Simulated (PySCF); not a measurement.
# PrBr3: ligand-field states

Aim: compute the ligand-field states of PrBr3.

Programs: PySCF 2.14.0, with routines of our own; each step states its level. All values are computed. Atoms count from 0.

## Step 1: The system as given

4 atoms, charge 0, states of the metal's open shell are computed; geometry from: model geometry, bond lengths from ionic radii.

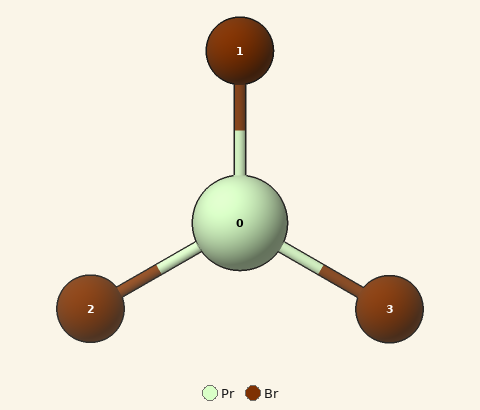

The starting geometry (praseodymium light green, bromine brown); sticks join atoms by distance alone.

## Step 2: Ligand-field states: state-averaged CASSCF

The job: settings as JSON, then the geometry in Å.

```
{"job": {"kind": "lf", "basis": {"metal": "x2c-TZVPall", "ligand": "x2c-SVPall"}, "nevpt": true}, "charge": 0, "metal": "Pr", "open_shell": "f2"}
Pr     0.000000     0.000000     0.000000
Br     2.670000     0.000000     0.000000
Br    -1.335000     2.312288     0.000000
Br    -1.335000    -2.312288     0.000000
```

With the program's defaults for keys left out, this is: state-averaged CASSCF of the metal f shell, SC-NEVPT2 on the averaged canonical orbitals, state-interaction spin-orbit coupling.

Launch:

```bash
$ OMP_NUM_THREADS=1 python lf_run.py task.json out
```

One launch serves the whole session: the jobs run in the order shown.

Output:

```text
basis functions 200, electrons 164, active (2e, 7o)
stage 1: DIIS on the effective Fock matrix, level shift 0.30
cycle   1  E = -17045.1425118823  dE = -1.705e+04  max|g| = 3.613e-01
cycle   2  E = -17045.2397827120  dE = -9.727e-02  max|g| = 7.899e-01
cycle   3  E = -17045.6103081933  dE = -3.705e-01  max|g| = 3.668e-01
cycle   4  E = -17045.5969376086  dE =  1.337e-02  max|g| = 3.496e-01
cycle   5  E = -17045.6742929398  dE = -7.736e-02  max|g| = 2.040e-01
cycle   6  E = -17045.7184273652  dE = -4.413e-02  max|g| = 8.580e-02
cycle   7  E = -17045.6923585049  dE =  2.607e-02  max|g| = 1.766e-01
cycle   8  E = -17045.6739355513  dE =  1.842e-02  max|g| = 2.192e-01
cycle   9  E = -17045.6850053065  dE = -1.107e-02  max|g| = 1.841e-01
cycle  10  E = -17045.6898373539  dE = -4.832e-03  max|g| = 1.730e-01
cycle  11  E = -17045.6792498476  dE =  1.059e-02  max|g| = 2.118e-01
cycle  12  E = -17045.6257646802  dE =  5.349e-02  max|g| = 3.652e-01
cycle  13  E = -17045.4022067949  dE =  2.236e-01  max|g| = 6.792e-01
cycle  14  E = -17044.6100494458  dE =  7.922e-01  max|g| = 1.593e+00
cycle  15  E = -17042.0872557545  dE =  2.523e+00  max|g| = 3.541e+00
stage 2: quasi-Newton rotations from the point of smallest gradient
cycle  17  E = -17045.7309298920  dE = -1.250e-02  max|g| = 2.320e-02
cycle  18  E = -17045.7327375742  dE = -1.808e-03  max|g| = 1.250e-02
cycle  19  E = -17045.7329977689  dE = -2.602e-04  max|g| = 3.458e-03
cycle  20  E = -17045.7330337645  dE = -3.600e-05  max|g| = 1.769e-03
cycle  21  E = -17045.7330390618  dE = -5.297e-06  max|g| = 4.167e-04
cycle  22  E = -17045.7330394025  dE = -3.406e-07  max|g| = 1.185e-04
cycle  23  E = -17045.7330394410  dE = -3.856e-08  max|g| = 3.886e-05
cycle  24  E = -17045.7330394460  dE = -4.984e-09  max|g| = 1.328e-05
cycle  25  E = -17045.7330394465  dE = -4.729e-10  max|g| = 2.545e-06
converged average energy = -17045.7330394465

 mult deg   label        CASSCF/cm-1   NEVPT2/cm-1
   3   1   3A2'                0.0           0.0
   3   2   3E''               37.5          43.1
   3   2   3E'               187.4         209.4
   3   1   3A2''             539.3         550.6
   3   1   3A1''             503.4         583.0
   3   2   3E'               961.5        1033.4
   3   2   3E''             1173.0        1269.2
   3   1   3A2''            6259.3        5466.7
   3   1   3A1''            6225.3        5471.9
   3   1   3A2'             6402.9        5684.0
   3   2   3E''             6425.2        5705.9
   3   2   3E'              6478.5        5741.3
   1   1   1A1'             6799.2        6729.8
   1   2   1E''             6912.6        6845.8
   1   2   1E'              7129.9        7075.9
   1   1   1A2''            7277.6        7193.9
   1   1   1A1''            7227.6        7231.7
   1   2   1E'              7440.0        7379.8
   1   2   1E'             20808.6       18190.9
   1   2   1E''            21099.4       18517.5
   1   1   1A1'            21389.5       18839.3
   1   1   1A1'            24565.4       22039.5
   1   2   1E''            24614.1       22090.3
   1   2   1E'             24763.5       22247.4
   1   1   1A2''           25029.5       22518.8
   1   1   1A1''           25014.1       22521.1
   1   2   1E'             25423.6       22946.4
   3   2   3E''            27273.5       23288.0
   1   2   1E''            26006.2       23567.3
   1   1   1A2'            26889.8       24512.8
   1   1   1A1'            26891.4       24516.0
   3   1   3A2'            28548.0       24632.1
   1   1   1A1'            61022.7       52572.5

spin-orbit levels / cm-1
      0.00  x1  3E'' 0.53 3A2' 0.44
     74.35  x2  3E'' 0.43 3E' 0.34 3A2' 0.20
    332.18  x2  3E' 0.41 3A2'' 0.21 3A1'' 0.21
    778.46  x1  3E' 0.51 3A1'' 0.35 3E' 0.11
    785.53  x1  3E' 0.53 3A2'' 0.36 3E' 0.09
   1166.72  x2  3E'' 0.75 3E' 0.19
   2212.42  x1  3E'' 1.00
   2269.85  x2  3A2' 0.50 3E' 0.48
   2453.99  x2  3E'' 0.48 3A2'' 0.23 3A1'' 0.22
   2731.08  x1  3E' 0.46 3E' 0.37 3A2'' 0.16
   2761.95  x1  3E' 0.43 3E' 0.41 3A1'' 0.16
   3086.12  x2  3E' 0.41 3E'' 0.21 3A1'' 0.19
   3395.97  x2  3E'' 0.80 3E' 0.20
   4493.82  x1  3A2' 0.55 3E'' 0.45
   4530.34  x2  3E'' 0.54 3A2' 0.29 3E' 0.16
   4655.09  x2  3E' 0.51 3E'' 0.37 3A1'' 0.06
   4887.65  x1  3A2'' 0.47 3E' 0.44 3E' 0.08
   4897.46  x1  3A1'' 0.48 3E' 0.45 3E' 0.06
   5222.98  x2  3E' 0.39 3A1'' 0.29 3A2'' 0.29
   5558.89  x2  3E' 0.80 3E'' 0.20
   5753.28  x1  3E'' 1.00
   5753.48  x1  3E'' 1.00
   6261.65  x2  3A2'' 0.38 3A1'' 0.38 3E' 0.19
   6434.24  x1  3E'' 0.56 3A2' 0.43
   6450.32  x2  3E' 0.45 3E'' 0.39 3A2' 0.15
   7674.25  x1  3A2'' 0.86 3E' 0.12
   7683.18  x1  3A1'' 0.87 3E' 0.12
   7833.84  x2  3E'' 0.40 3E' 0.40 3A2'' 0.10
   7877.14  x1  3E'' 1.00
   7878.54  x2  3A2' 0.54 3E' 0.41 3E'' 0.05
```

Wall time 46 s (1 thread of Arm Neoverse V2, shared host); peak memory 0.61 GiB.

Warnings kept with the result: spin Hamiltonian not valid, low-lying orbital states.

In short:

```csv
quantity,value
spin-orbit constant ζ,787 cm⁻¹
```

Powder susceptibility:

```csv
T (K),χT (cm³ K/mol),μ(eff)
2,0.059,0.68
5,0.146,1.08
10,0.293,1.53
20,0.579,2.15
30,0.819,2.56
50,1.100,2.97
75,1.248,3.16
100,1.324,3.25
150,1.407,3.35
200,1.456,3.41
250,1.490,3.45
300,1.516,3.48
```

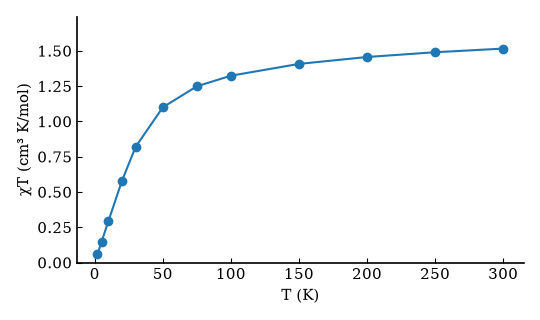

χT against temperature.

## Step 3: Ligand-field states: state-averaged CASSCF (shift 0)

The job: settings as JSON, then the geometry in Å.

```
{"job": {"kind": "lf", "basis": {"metal": "x2c-TZVPall", "ligand": "x2c-SVPall"}, "nevpt": true, "shift": 0}, "charge": 0, "metal": "Pr", "open_shell": "f2"}
Pr     0.000000     0.000000     0.000000
Br     2.670000     0.000000     0.000000
Br    -1.335000     2.312288     0.000000
Br    -1.335000    -2.312288     0.000000
```

Level: state-averaged CASSCF of the metal f shell, SC-NEVPT2 on the averaged canonical orbitals, state-interaction spin-orbit coupling.

Output:

```text
basis functions 200, electrons 164, active (2e, 7o)
stage 1: DIIS on the effective Fock matrix, level shift 0.00
cycle   1  E = -17045.1425118823  dE = -1.705e+04  max|g| = 3.613e-01
cycle   2  E = -17045.3172810354  dE = -1.748e-01  max|g| = 5.858e-01
cycle   3  E = -17045.5781519689  dE = -2.609e-01  max|g| = 3.104e-01
cycle   4  E = -17045.7100211084  dE = -1.319e-01  max|g| = 1.255e-01
cycle   5  E = -17045.4897008610  dE =  2.203e-01  max|g| = 7.287e-01
cycle   6  E = -17045.6861473073  dE = -1.964e-01  max|g| = 2.400e-01
cycle   7  E = -17045.6678182561  dE =  1.833e-02  max|g| = 3.037e-01
cycle   8  E = -17045.6792175038  dE = -1.140e-02  max|g| = 2.537e-01
cycle   9  E = -17045.6429544652  dE =  3.626e-02  max|g| = 4.027e-01
cycle  10  E = -17045.6412582728  dE =  1.696e-03  max|g| = 4.105e-01
cycle  11  E = -17045.6323025804  dE =  8.956e-03  max|g| = 4.323e-01
cycle  12  E = -17045.6310049473  dE =  1.298e-03  max|g| = 4.373e-01
cycle  13  E = -17045.6334311105  dE = -2.426e-03  max|g| = 4.301e-01
cycle  14  E = -17045.6360512040  dE = -2.620e-03  max|g| = 4.194e-01
cycle  15  E = -17045.6230638853  dE =  1.299e-02  max|g| = 4.533e-01
stage 2: quasi-Newton rotations from the point of smallest gradient
cycle  17  E = -17045.7292932460  dE = -1.927e-02  max|g| = 3.380e-02
cycle  18  E = -17045.7323437137  dE = -3.050e-03  max|g| = 1.906e-02
cycle  19  E = -17045.7329783505  dE = -6.346e-04  max|g| = 1.992e-03
cycle  20  E = -17045.7330325458  dE = -5.420e-05  max|g| = 1.647e-03
cycle  21  E = -17045.7330387700  dE = -6.224e-06  max|g| = 4.394e-04
cycle  22  E = -17045.7330393865  dE = -6.165e-07  max|g| = 1.306e-04
cycle  23  E = -17045.7330394402  dE = -5.366e-08  max|g| = 7.052e-05
cycle  24  E = -17045.7330394459  dE = -5.686e-09  max|g| = 1.061e-05
cycle  25  E = -17045.7330394465  dE = -5.712e-10  max|g| = 5.168e-06
converged average energy = -17045.7330394465

 mult deg   label        CASSCF/cm-1   NEVPT2/cm-1
   3   1   3A2'                0.0           0.0
   3   2   3E''               37.5          43.1
   3   2   3E'               187.4         209.4
   3   1   3A2''             539.3         550.6
   3   1   3A1''             503.4         583.1
   3   2   3E'               961.5        1033.4
   3   2   3E''             1173.1        1269.2
   3   1   3A2''            6259.3        5466.7
   3   1   3A1''            6225.3        5471.9
   3   1   3A2'             6402.9        5684.0
   3   2   3E''             6425.2        5705.9
   3   2   3E'              6478.5        5741.3
   1   1   1A1'             6799.2        6729.8
   1   2   1E''             6912.6        6845.8
   1   2   1E'              7129.9        7075.9
   1   1   1A2''            7277.6        7193.9
   1   1   1A1''            7227.6        7231.7
   1   2   1E'              7440.0        7379.8
   1   2   1E'             20808.6       18190.9
   1   2   1E''            21099.5       18517.5
   1   1   1A1'            21389.5       18839.3
   1   1   1A1'            24565.4       22039.5
   1   2   1E''            24614.1       22090.3
   1   2   1E'             24763.5       22247.4
   1   1   1A2''           25029.5       22518.8
   1   1   1A1''           25014.1       22521.2
   1   2   1E'             25423.6       22946.4
   3   2   3E''            27273.5       23288.0
   1   2   1E''            26006.2       23567.3
   1   1   1A2'            26889.8       24512.9
   1   1   1A1'            26891.4       24516.0
   3   1   3A2'            28548.1       24632.2
   1   1   1A1'            61022.7       52572.6

spin-orbit levels / cm-1
      0.00  x1  3E'' 0.53 3A2' 0.44
     74.35  x2  3E'' 0.43 3E' 0.34 3A2' 0.20
    332.19  x2  3E' 0.41 3A2'' 0.21 3A1'' 0.21
    778.47  x1  3E' 0.51 3A1'' 0.35 3E' 0.11
    785.54  x1  3E' 0.53 3A2'' 0.36 3E' 0.09
   1166.73  x2  3E'' 0.75 3E' 0.19
   2212.42  x1  3E'' 1.00
   2269.86  x2  3A2' 0.50 3E' 0.48
   2453.99  x2  3E'' 0.48 3A2'' 0.23 3A1'' 0.22
   2731.09  x1  3E' 0.46 3E' 0.37 3A2'' 0.16
   2761.96  x1  3E' 0.43 3E' 0.41 3A1'' 0.16
   3086.13  x2  3E' 0.41 3E'' 0.21 3A1'' 0.19
   3395.98  x2  3E'' 0.80 3E' 0.20
   4493.82  x1  3A2' 0.55 3E'' 0.45
   4530.35  x2  3E'' 0.54 3A2' 0.29 3E' 0.16
   4655.09  x2  3E' 0.51 3E'' 0.37 3A1'' 0.06
   4887.66  x1  3A2'' 0.47 3E' 0.44 3E' 0.08
   4897.47  x1  3A1'' 0.48 3E' 0.45 3E' 0.06
   5222.99  x2  3E' 0.39 3A1'' 0.29 3A2'' 0.29
   5558.90  x2  3E' 0.80 3E'' 0.20
   5753.29  x1  3E'' 1.00
   5753.49  x1  3E'' 1.00
   6261.66  x2  3A2'' 0.38 3A1'' 0.38 3E' 0.19
   6434.25  x1  3E'' 0.56 3A2' 0.43
   6450.33  x2  3E' 0.45 3E'' 0.39 3A2' 0.15
   7674.26  x1  3A2'' 0.86 3E' 0.12
   7683.19  x1  3A1'' 0.87 3E' 0.12
   7833.85  x2  3E'' 0.40 3E' 0.40 3A2'' 0.10
   7877.15  x1  3E'' 1.00
   7878.55  x2  3A2' 0.54 3E' 0.41 3E'' 0.05
```

Wall time 41 s (1 thread of Arm Neoverse V2, shared host); peak memory 0.63 GiB.

Warnings kept with the result: spin Hamiltonian not valid, low-lying orbital states.

Key values:

```csv
quantity,value
spin-orbit constant ζ,787 cm⁻¹
```

Powder susceptibility:

```csv
T (K),χT (cm³ K/mol),μ(eff)
2,0.059,0.68
20,0.579,2.15
100,1.324,3.25
300,1.516,3.48
```

## Step 4: Ligand-field states: state-averaged CASSCF (bohr 0.5292)

The job: settings as JSON, then the geometry in Å.

```
{"job": {"kind": "lf", "basis": {"metal": "x2c-TZVPall", "ligand": "x2c-SVPall"}, "nevpt": true, "max_cycle": 67}, "charge": 0, "metal": "Pr", "open_shell": "f2"}
Pr     0.000000     0.000000     0.000000
Br     1.412964     0.000000     0.000000
Br    -0.706482     1.223663     0.000000
Br    -0.706482    -1.223663     0.000000
```

Level: state-averaged CASSCF of the metal f shell, SC-NEVPT2 on the averaged canonical orbitals, state-interaction spin-orbit coupling.

Output:

```text
basis functions 200, electrons 164, active (2e, 7o)
stage 1: DIIS on the effective Fock matrix, level shift 0.30
cycle   1  E = -17038.3186648546  dE = -1.704e+04  max|g| = 5.931e-01
cycle   2  E = -17038.9855751000  dE = -6.669e-01  max|g| = 9.384e-01
cycle   3  E = -17037.8544971110  dE =  1.131e+00  max|g| = 1.623e+00
cycle   4  E = -17038.9424063433  dE = -1.088e+00  max|g| = 7.259e-01
cycle   5  E = -17038.6554754121  dE =  2.869e-01  max|g| = 1.099e+00
cycle   6  E = -17038.1485905885  dE =  5.069e-01  max|g| = 1.319e+00
cycle   7  E = -17037.9361689513  dE =  2.124e-01  max|g| = 2.075e+00
cycle   8  E = -17037.9355868995  dE =  5.821e-04  max|g| = 2.100e+00
cycle   9  E = -17037.6505077472  dE =  2.851e-01  max|g| = 2.062e+00
cycle  10  E = -17037.7776226352  dE = -1.271e-01  max|g| = 2.076e+00
cycle  11  E = -17038.3774595065  dE = -5.998e-01  max|g| = 1.577e+00
cycle  12  E = -17038.9431663000  dE = -5.657e-01  max|g| = 1.024e+00
cycle  13  E = -17039.4824768409  dE = -5.393e-01  max|g| = 2.916e-01
cycle  14  E = -17039.5620457998  dE = -7.957e-02  max|g| = 1.127e-01
cycle  15  E = -17039.5834272334  dE = -2.138e-02  max|g| = 1.697e-01
stage 2: quasi-Newton rotations from the point of smallest gradient
cycle  17  E = -17039.5893030017  dE = -2.726e-02  max|g| = 1.004e-01
cycle  19  E = -17039.6092070325  dE = -1.990e-02  max|g| = 7.196e-02
cycle  20  E = -17039.6242502732  dE = -1.504e-02  max|g| = 7.337e-02
cycle  22  E = -17039.6325706913  dE = -8.320e-03  max|g| = 7.300e-02
cycle  23  E = -17039.6364298832  dE = -3.859e-03  max|g| = 5.813e-02
cycle  24  E = -17039.6395824567  dE = -3.153e-03  max|g| = 2.289e-02
cycle  25  E = -17039.6402220716  dE = -6.396e-04  max|g| = 1.257e-02
cycle  26  E = -17039.6406664650  dE = -4.444e-04  max|g| = 6.278e-03
cycle  27  E = -17039.6407391473  dE = -7.268e-05  max|g| = 2.197e-03
cycle  28  E = -17039.6407568302  dE = -1.768e-05  max|g| = 9.540e-04
[... 26 cycles left out ...]
cycle  57  E = -17039.6659693310  dE = -1.404e-03  max|g| = 1.443e-02
cycle  58  E = -17039.6674494586  dE = -1.480e-03  max|g| = 1.241e-02
cycle  59  E = -17039.6684651006  dE = -1.016e-03  max|g| = 8.245e-03
cycle  60  E = -17039.6692871540  dE = -8.221e-04  max|g| = 8.093e-03
cycle  61  E = -17039.6696799844  dE = -3.928e-04  max|g| = 5.480e-03
cycle  62  E = -17039.6698869980  dE = -2.070e-04  max|g| = 4.675e-03
cycle  64  E = -17039.6699774672  dE = -9.047e-05  max|g| = 3.554e-03
cycle  65  E = -17039.6700700448  dE = -9.258e-05  max|g| = 3.054e-03
cycle  66  E = -17039.6701194747  dE = -4.943e-05  max|g| = 5.726e-03
cycle  67  E = -17039.6701672641  dE = -4.779e-05  max|g| = 2.569e-03
not converged, last average energy = -17039.6701672641

 mult deg   label        CASSCF/cm-1   NEVPT2/cm-1
   1   1   1A1'                0.0           0.0
   3   1   3A2'           -98263.7       59072.2
   1   1   1G             -91941.3       62352.3
   1   1   1G             -92130.6       62644.9
   1   1   1G             -89072.0       63209.4
   3   1   3H             -72172.3       65115.5
   3   1   3H             -73139.4       67420.8
   3   1   3H             -88175.1       67486.7
   3   1   3F             -89784.6       67519.1
   3   1   3H             -89003.3       68310.6
   3   1   3H             -88551.6       68489.5
   3   1   3H             -89331.1       69774.9
   3   1   3H             -90099.8       70048.4
   1   1   1I             -66242.0       70384.4
   1   1   1G             -82356.6       72580.1
   1   1   1G             -82466.3       72734.5
   1   1   1I             -77689.8       74148.5
   1   1   1I             -79602.0       74441.6
   1   1   1I             -69216.7       74762.0
   1   1   1D             -79578.9       76107.9
   1   1   1D             -80316.0       76325.1
   3   1   3H             -77166.6       76795.2
   3   1   3A2''          -63432.5       77965.0
   1   1   1D             -75229.9       78534.6
   1   1   1G             -61884.4       79190.1
   3   1   3H             -80467.6       80861.8
   3   1   3F             -80767.4       81019.6
   3   1   3H             -70501.0       82693.1
   1   1   1I             -71554.5       83139.1
   1   1   1I             -74125.6       83413.5
   3   1   3P             -69801.8       83804.4
   1   1   1G             -71878.9       83907.0
   3   1   3P             -69686.5       84061.1
   3   1   3H             -70961.9       84231.9
   3   1   3A2'           -50429.8       87679.9
   1   1   1I             -67618.8       87692.6
   1   1   1A2'           -40824.2       87864.9
   1   1   1I             -67478.0       88507.8
   1   1   1I             -67940.1       89600.1
   1   1   1I             -64031.8       89611.3
   3   1   3H             -73452.1       89676.9
   1   1   1I             -64361.6       89713.5
   1   1   1G             -67718.2       90153.2
   1   1   1G             -67085.0       90533.9
   3   1   3H             -73015.5       90573.3
   3   1   3H             -71643.9       92404.9
   1   1   1G             -67099.4       94605.1
   1   1   1A1'           -56406.1       97314.1
   1   1   1A1'           -46047.8      105353.1

spin-orbit levels / cm-1
      0.00  x1  1A1' 1.00
  58863.94  x1  3A2' 0.96
  59022.33  x1  3A2' 1.00
  59024.78  x1  3A2' 1.00
  62260.91  x1  1G 0.99
  62556.38  x1  1G 0.98
  63255.59  x1  1G 0.95 3A2' 0.03
  65039.05  x1  3H 0.97
  65050.93  x1  3H 0.97
  65079.02  x1  3H 1.00
  66790.69  x1  3H 0.48 3F 0.42 3H 0.05
  66833.09  x1  3F 0.52 3H 0.39 3H 0.05
  67251.60  x1  3H 0.63 3H 0.26 3H 0.07
  67373.70  x1  3H 0.62 3H 0.27 3F 0.08
  67403.11  x1  3F 0.86 3H 0.09 3H 0.03
  67433.78  x1  3H 0.95
  67464.79  x1  3H 0.97
  67802.61  x1  3H 0.51 3H 0.25 3F 0.17
  67862.63  x1  3F 0.37 3H 0.35 3H 0.20
  67978.48  x1  3H 0.73 3H 0.10 3H 0.08
  68049.75  x1  3H 0.67 3H 0.12 3H 0.09
  68229.02  x1  3H 0.54 3H 0.33 3F 0.08
  68279.78  x1  3H 0.50 3H 0.37 3F 0.10
  68568.99  x1  3H 0.38 3H 0.29 3F 0.17
  68606.84  x1  3H 0.37 3H 0.36 3F 0.12
  69722.16  x1  3H 0.61 3H 0.21 3H 0.11
  69808.63  x1  3H 0.51 3H 0.24 3H 0.22
  70133.84  x1  3H 0.83 3H 0.10 3H 0.04
  70311.65  x1  3H 0.59 3H 0.32 1I 0.04
  70334.95  x1  3H 0.49 3H 0.22 1I 0.22
```

Wall time 74 s (1 thread of Arm Neoverse V2, shared host); peak memory 0.63 GiB.

Diagnosis: All coordinates were scaled by 0.53, and on that geometry the run did not converge. The remedy is to restore the coordinates. Numbers from the part that failed are no properties of the molecule.

## Step 5: The runs side by side

From the NEVPT2 states (cm⁻¹; the spread is that of the fitted one-electron ligand-field levels):

```csv
step,setting,ground state,next state,orbital spread,ζ,"μ(eff), 300 K"
2,as given,3A2',3E'' at 43,1274,787,3.48
3,shift 0,3A2',3E'' at 43,1274,787,3.48
```

## Step 6: Summary of results

```
                                                         quantity                               value
            spin-orbit constant ζ (step 2, state-averaged CASSCF)                            787 cm⁻¹
ground multiplicity, μ(eff) at 300 K (step 2, 3 donors at 2.67 Å)                          3, 3.48 μB
ground multiplicity, μ(eff) at 300 K (step 3, 3 donors at 2.67 Å)                          3, 3.48 μB
                                                             runs  1 failed, 0 ended on unsound input
```

**Reading.** In step 2, χT goes from 0.06 at 2 K to 1.52 cm³ K/mol at 300 K, as higher levels fill or mix in.
